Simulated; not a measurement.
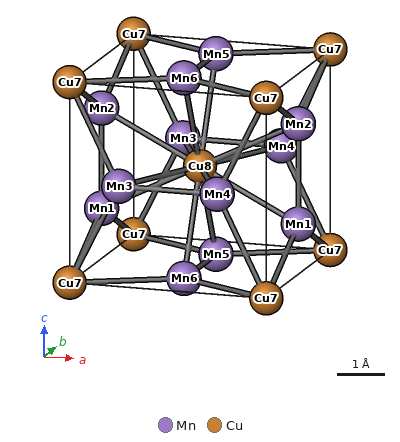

Fig. 1: The structure as given in the input (ball-and-stick view of the cell of the calculation, seen slightly off an axis; atoms are numbered from 1 in the order of the input).

# Single-point calculation of Mn3Cu (part 1 of 2)

Mn3Cu (Pm-3n, 8 atoms in the cell), computed with DFT, PBE, plane waves, PAW, Ueff = 8 eV on Mn d.

The structure was made by swapping elements on the sites of another compound; it need not be a known phase. The run did not end well. Figures and captions count atoms from 1; the log counts them from 0 in places.

## The input
```yaml
crystal:
  lattice:
    - [4.449122413, 0.0, 0.0]
    - [0.0, 4.449122413, 0.0]
    - [0.0, 0.0, 4.449122413]
  atoms:
    - { symbol: Mn, position: [0.0, 0.5, 0.25], spin: 0.28 }
    - { symbol: Mn, position: [0.0, 0.5, 0.75], spin: 0.28 }
    - { symbol: Mn, position: [0.25, 0.0, 0.5], spin: 0.28 }
    - { symbol: Mn, position: [0.75, 0.0, 0.5], spin: 0.28 }
    - { symbol: Mn, position: [0.5, 0.75, 0.0], spin: 0.28 }
    - { symbol: Mn, position: [0.5, 0.25, 0.0], spin: 0.28 }
    - { symbol: Cu, position: [0.0, 0.0, 0.0] }
    - { symbol: Cu, position: [0.5, 0.5, 0.5] }
kpoints:
  mp_grid: { grid: [8, 8, 8] }
hamiltonian:
  xc: pbe
  hubbard: { sites: [{ species: Mn, l: d, u_eff: 8.0 }], double_counting: fll }
  pseudopotentials: { kind: paw, source: dft }
scf:
  occupations: { method: gaussian, width: 0.1 }
output:
  forces: true
  eigenvalues: true
  stress: true
magnetization:
  spin_polarized: true
```

Machine: 1 thread of Intel Xeon @ 2.90GHz (Ice Lake), 192 GiB of memory available, shared host.

Run as:
```bash
dft run input.yaml --threads 1 --pin off --max-ram 2560MiB --backend cpu --events-out ev --progress --plain --runs-dir out
```

## Output
```
Mn: projections on atomic orbitals take those of the free atom [Ne] 3s2 3p6 3d5 4s2, of charge +0.00 (hamiltonian.pseudopotentials.projection_atoms); the dataset's partial waves leave at most 7.9e-8 of an orbital's norm unspanned inside its sphere
Cu: projections on atomic orbitals take those of the free atom [Ne] 3s2 3p6 3d10 4s1, of charge +0.00 (hamiltonian.pseudopotentials.projection_atoms); the dataset's partial waves leave at most 8.9e-8 of an orbital's norm unspanned inside its sphere
Engine: dft, x86_64-unknown-linux-gnu
Pseudopotentials: kind: paw
Pseudopotential: Mn, paw, valence charge 15, recommended cutoff 720 eV (normal), Mn.paw
Pseudopotential: Cu, paw, valence charge 19, recommended cutoff 700 eV (normal), Cu.paw
Functional definition: PBE
  parameter kappa = 0.804
  parameter beta = 0.06672455060314922
  exchange = pbe_x(kappa = kappa, mu = beta*pi^2/3)
  correlation = pbe_c(beta = beta)
Crystal: 8 atoms, lattice volume = 88.069 Å³
Basis set: ecut = 720 eV, 3887 PW (Γ), exchange–correlation on 80×80×80 points (8 copies of the dense FFT grid, shifted against one another)
Bands: 78, of which v1, the nominal top of the filled ones, is band 64 counted from 1 (63 counted from 0)
Symmetry: 48 space group operations
Space group: Pm-3n (ITA 223), of the structure as read, at distance tolerance 4.4e-5 Å
Magnetic group: BNS 223.104 (UNI 1606), of the structure as read, at distance tolerance 4.4e-5 Å
k-points: 35 of 512
Non-local potential: Mn, projectors of the file, l = 0: 3, l = 1: 3, l = 2: 3, l = 3: 2
Non-local potential: Cu, projectors of the file, l = 0: 3, l = 1: 3, l = 2: 3, l = 3: 1, l = 4: 1
PAW form: soft (Blöchl's): semilocal exchange-correlation on the pseudo side does not see the compensation charge
PAW one-centre angular grid: Mn, 590 points (default); XC on 64 Gauss nodes
PAW one-centre angular grid: Cu, 590 points (default); XC on 64 Gauss nodes
Initial density: superposition of atomic densities (chi_scale 0.1, normalization cell)
Starting moments: Σ|m| = 1.68 μB on 6 of 8 sites
Initial wavefunctions: pseudopotential atomic-orbital guess
Functional: x = pbe(κ = 0.804, μ = 0.2195149727645171), c = pbe(β = 0.06672455060314922)
SCF iter   1: F=—  HF=-36603.466452 eV  |F-HF|=—  |Δ(HF+E_count)|=         —  Δρ=4.52e-1 (↑4.52e-1 ↓4.07e-1)  dr2=6.91e2  dr2_m=2.24e0  M=4.326 μB ∫|m|=4.930 μB  β_m=1.00  ethr=3.10e-3  ⟨swp⟩=5.1  Hψ=15785  notcnv=0
preconditioner: auto → Kerker (q_TF=auto, 2.904 Å⁻¹)  [metal: Δε(μ)=0.004 eV  Ē_g=4.081 eV  σ=0.100 eV  W_gap=0.02  n_scr=32 (ndim 8)  ℏωp=31.7 eV  f_vac=0.000  D(μ)=11.89/eV (n_scr^D=178)]
spin=Collinear: Kerker preconditioning applied to the charge; magnetization (m = ρ↑ − ρ↓) channel mixes plain (no charge-response kernel on spin).
SCF iter   2: F=—  HF=-36639.766031 eV  |F-HF|=—  |Δ(HF+E_count)|=    3.63e1  Δρ=2.85e-1 (↑2.85e-1 ↓2.56e-1)  dr2=1.60e2  dr2_m=3.53e-1  M=3.028 μB ∫|m|=3.491 μB  β_m=0.30  ethr=3.10e-3  ⟨swp⟩=4.0  Hψ=15537  notcnv=0  defer=263
SCF iter   3: F=—  HF=-36595.894875 eV  |F-HF|=—  |Δ(HF+E_count)|=    4.39e1  Δρ=1.41e-1 (↑1.41e-1 ↓1.35e-1)  dr2=4.59e1  dr2_m=1.21e-1  M=4.177 μB ∫|m|=4.631 μB  β_m=1.00  ethr=3.10e-3  ⟨swp⟩=4.0  Hψ=14711  notcnv=0  defer=361
SCF iter   4: F=—  HF=-36586.376355 eV  |F-HF|=—  |Δ(HF+E_count)|=    9.52e0  Δρ=6.00e-2 (↑6.00e-2 ↓5.22e-2)  dr2=6.11e-1  dr2_m=2.19e0  M=7.609 μB ∫|m|=7.924 μB  β_m=1.00  ethr=3.10e-3  ⟨swp⟩=4.0  Hψ=13504  notcnv=0  defer=382
SCF iter   5: F=—  HF=-36588.752581 eV  |F-HF|=—  |Δ(HF+E_count)|=    2.38e0  Δρ=5.50e-2 (↑5.50e-2 ↓5.05e-2)  dr2=7.66e-1  dr2_m=1.93e0  M=10.728 μB ∫|m|=11.088 μB  β_m=1.00  ethr=4.77e-4  ⟨swp⟩=2.2  Hψ=11321  notcnv=0  defer=456
SCF iter   6: F=—  HF=-36592.147740 eV  |F-HF|=—  |Δ(HF+E_count)|=    3.40e0  Δρ=5.63e-2 (↑5.63e-2 ↓5.21e-2)  dr2=1.45e0  dr2_m=1.79e0  M=13.927 μB ∫|m|=14.338 μB  β_m=1.00  ethr=4.77e-4  ⟨swp⟩=3.6  Hψ=9589  notcnv=0  defer=402
SCF iter   7: F=—  HF=-36595.986934 eV  |F-HF|=—  |Δ(HF+E_count)|=    3.84e0  Δρ=5.54e-2 (↑5.54e-2 ↓3.16e-2)  dr2=9.18e-1  dr2_m=1.29e0  M=16.500 μB ∫|m|=16.979 μB  β_m=1.00  ethr=4.77e-4  ⟨swp⟩=2.8  Hψ=9117  notcnv=0  defer=421
SCF iter   8: F=—  HF=-36599.833834 eV  |F-HF|=—  |Δ(HF+E_count)|=    3.85e0  Δρ=5.23e-2 (↑5.23e-2 ↓5.00e-2)  dr2=1.28e0  dr2_m=1.64e0  M=19.510 μB ∫|m|=19.966 μB  β_m=1.00  ethr=4.77e-4  ⟨swp⟩=2.9  Hψ=11167  notcnv=0  defer=420
SCF iter   9: F=—  HF=-36603.908995 eV  |F-HF|=—  |Δ(HF+E_count)|=    4.08e0  Δρ=3.01e-2 (↑3.01e-2 ↓2.33e-2)  dr2=2.94e-1  dr2_m=5.02e-1  M=21.249 μB ∫|m|=21.719 μB  β_m=1.00  ethr=4.77e-4  ⟨swp⟩=6.2  Hψ=34079  notcnv=0  defer=326
automatic band count: the SCF goes on with 91 bands, as 78 were too few: the levels above may hold too much charge
SCF iter  10: F=—  HF=-36608.016345 eV  |F-HF|=—  |Δ(HF+E_count)|=    4.11e0  Δρ=4.56e-2 (↑4.56e-2 ↓2.13e-2)  dr2=1.92e0  dr2_m=2.16e-1  M=21.957 μB ∫|m|=22.404 μB  β_m=1.00  ethr=2.29e-4  ⟨swp⟩=2.0  Hψ=12366  notcnv=0  defer=1218
SCF iter  11: F=—  HF=-36610.336865 eV  |F-HF|=—  |Δ(HF+E_count)|=    2.32e0  Δρ=4.51e-2 (↑4.51e-2 ↓2.19e-2)  dr2=2.04e0  dr2_m=1.68e-1  M=22.526 μB ∫|m|=22.945 μB  β_m=0.30  ethr=2.29e-4  ⟨swp⟩=1.6  Hψ=7021  notcnv=0  defer=1207
Mixer restart at iter 11: flushing history
spin-set hold released at iteration 11 (site moments contracting): the magnetisation degrees of freedom join the quasi-Newton model from the next iteration; the mixer history was flushed
SCF iter  12: F=—  HF=-36611.177402 eV  |F-HF|=—  |Δ(HF+E_count)|=   8.41e-1  Δρ=2.91e-2 (↑2.91e-2 ↓1.31e-2)  dr2=5.57e-1  dr2_m=1.66e-1  M=22.949 μB ∫|m|=23.418 μB  β_m=0.62  ethr=2.29e-4  ⟨swp⟩=2.1  Hψ=11085  notcnv=0  defer=1188
SCF iter  13: F=—  HF=-36613.141154 eV  |F-HF|=—  |Δ(HF+E_count)|=    1.96e0  Δρ=1.90e-2 (↑1.90e-2 ↓1.54e-2)  dr2=2.05e-1  dr2_m=1.97e-1  M=24.280 μB ∫|m|=24.827 μB  β_m=0.81  ethr=2.29e-4  ⟨swp⟩=2.4  Hψ=11065  notcnv=0  defer=1195
SCF iter  14: F=—  HF=-36613.652519 eV  |F-HF|=—  |Δ(HF+E_count)|=   5.11e-1  Δρ=1.19e-2 (↑8.19e-3 ↓1.19e-2)  dr2=1.84e-1  dr2_m=5.72e-3  M=24.797 μB ∫|m|=25.396 μB  β_m=0.80  ethr=1.60e-4  ⟨swp⟩=2.5  Hψ=11124  notcnv=0  defer=1167
SCF iter  15: F=—  HF=-36613.724489 eV  |F-HF|=—  |Δ(HF+E_count)|=   7.20e-2  Δρ=1.52e-2 (↑1.14e-2 ↓1.52e-2)  dr2=4.35e-1  dr2_m=6.18e-3  M=24.769 μB ∫|m|=25.342 μB  β_m=0.59  ethr=1.44e-4  ⟨swp⟩=2.5  Hψ=11456  notcnv=0  defer=1121
SCF iter  16: F=—  HF=-36613.647373 eV  |F-HF|=—  |Δ(HF+E_count)|=   7.71e-2  Δρ=4.94e-3 (↑2.98e-3 ↓4.94e-3)  dr2=3.76e-2  dr2_m=2.64e-3  M=24.715 μB ∫|m|=25.287 μB  β_m=0.80  ethr=1.44e-4  ⟨swp⟩=2.0  Hψ=11200  notcnv=0  defer=1124
SCF iter  17: F=—  HF=-36613.719105 eV  |F-HF|=—  |Δ(HF+E_count)|=   7.17e-2  Δρ=5.92e-3 (↑8.66e-4 ↓5.92e-3)  dr2=2.98e-2  dr2_m=7.35e-3  M=24.527 μB ∫|m|=25.046 μB  β_m=0.31  ethr=2.93e-5  ⟨swp⟩=2.0  Hψ=9138  notcnv=0  defer=1124
SCF iter  18: F=—  HF=-36613.737641 eV  |F-HF|=—  |Δ(HF+E_count)|=   1.85e-2  Δρ=2.53e-3 (↑7.12e-4 ↓2.53e-3)  dr2=2.45e-3  dr2_m=1.52e-3  M=24.428 μB ∫|m|=24.921 μB  β_m=0.42  ethr=2.33e-5  ⟨swp⟩=2.1  Hψ=9150  notcnv=0  defer=1123
SCF iter  19: F=—  HF=-36613.777147 eV  |F-HF|=—  |Δ(HF+E_count)|=   3.95e-2  Δρ=1.29e-3 (↑1.29e-3 ↓9.46e-4)  dr2=3.25e-3  dr2_m=3.30e-4  M=24.199 μB ∫|m|=24.623 μB  β_m=0.68  ethr=1.91e-6  ⟨swp⟩=2.8  Hψ=11963  notcnv=0  defer=1123
SCF iter  20: F=—  HF=-36613.777630 eV  |F-HF|=—  |Δ(HF+E_count)|=   4.84e-4  Δρ=5.40e-4 (↑5.40e-4 ↓5.18e-4)  dr2=6.06e-4  dr2_m=8.97e-5  M=24.160 μB ∫|m|=24.577 μB  β_m=0.80  ethr=1.91e-6  ⟨swp⟩=1.5  Hψ=7214  notcnv=0  defer=1140
SCF iter  21: F=—  HF=-36613.778454 eV  |F-HF|=—  |Δ(HF+E_count)|=   8.24e-4  Δρ=3.53e-4 (↑2.08e-4 ↓3.53e-4)  dr2=3.30e-5  dr2_m=5.40e-5  M=24.096 μB ∫|m|=24.506 μB  β_m=0.90  ethr=4.73e-7  ⟨swp⟩=2.0  Hψ=9099  notcnv=0  defer=1140
SCF iter  22: F=—  HF=-36613.779240 eV  |F-HF|=—  |Δ(HF+E_count)|=   7.86e-4  Δρ=2.91e-4 (↑1.48e-4 ↓2.91e-4)  dr2=2.15e-5  dr2_m=3.20e-5  M=24.008 μB ∫|m|=24.412 μB  β_m=0.95  ethr=2.58e-8  ⟨swp⟩=3.0  Hψ=11821  notcnv=0  defer=1140
SCF iter  23: F=—  HF=-36613.779047 eV  |F-HF|=—  |Δ(HF+E_count)|=   1.92e-4  Δρ=3.78e-4 (↑1.34e-4 ↓3.78e-4)  dr2=1.06e-4  dr2_m=3.56e-5  M=23.937 μB ∫|m|=24.334 μB  β_m=0.84  ethr=1.68e-8  ⟨swp⟩=3.0  Hψ=12221  notcnv=0  defer=1140  recentre
SCF iter  24: F=—  HF=-36613.779284 eV  |F-HF|=—  |Δ(HF+E_count)|=   2.36e-4  Δρ=1.31e-4 (↑5.48e-5 ↓1.31e-4)  dr2=8.01e-6  dr2_m=5.62e-6  M=24.000 μB ∫|m|=24.403 μB  β_m=0.65  ethr=1.68e-8  ⟨swp⟩=2.8  Hψ=12579  notcnv=0  defer=1140
SCF iter  25: F=—  HF=-36613.779332 eV  |F-HF|=—  |Δ(HF+E_count)|=   4.82e-5  Δρ=5.85e-5 (↑2.49e-5 ↓5.85e-5)  dr2=2.05e-6  dr2_m=1.11e-6  M=23.986 μB ∫|m|=24.389 μB  β_m=0.82  ethr=6.26e-9  ⟨swp⟩=2.4  Hψ=9916  notcnv=0  defer=1140
SCF iter  26: F=-36613.779345 eV  HF=-36613.779345 eV  |F-HF|=2.80e-9  |Δ(HF+E_count)|=   1.32e-5  Δρ=4.60e-6 (↑3.86e-6 ↓4.60e-6)  dr2=3.18e-8  dr2_m=6.50e-9  M=23.975 μB ∫|m|=24.377 μB  ethr=7.81e-11  ⟨swp⟩=9.1  Hψ=41038  notcnv=0
SCF 1 converged in 26 iterations: F = -36613.779345 eV  dr2 = 3.18e-8
  greatest PAW one-centre occupation: 0.999 electrons in one spin orbital (limit 2), on the Mn atom at site 3 (counted from 0), in its partial waves of l = 0
```

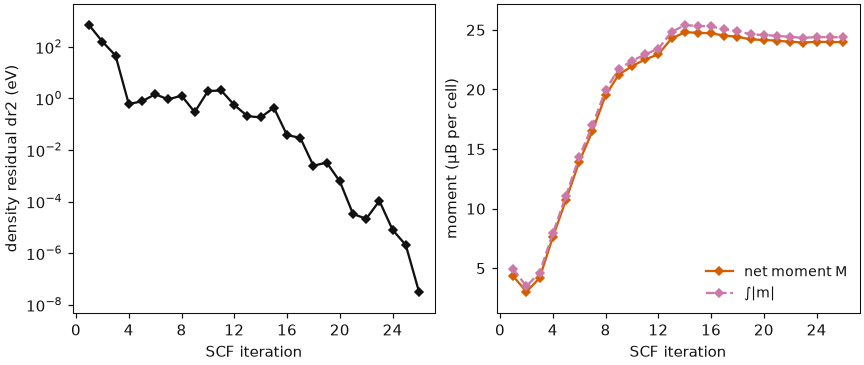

Fig. 2: Convergence of the self-consistent field: density residual dr2 and magnetic moment against the SCF iteration. The residual falls unevenly and jumps up by a factor of two or more 3 times on the way down. The field converged; the run failed or was cut off later. The net moment goes from 4.3 to 24.0 μB per cell, with excursions between 3.0 and 24.8 on the way.

Cost: the run behind this (8 atoms in its input) was stopped at its time limit after 3.9 min of wall time on one thread of Intel Xeon Platinum 8375C (Ice Lake). The machine was shared with other jobs. The program was a development build.
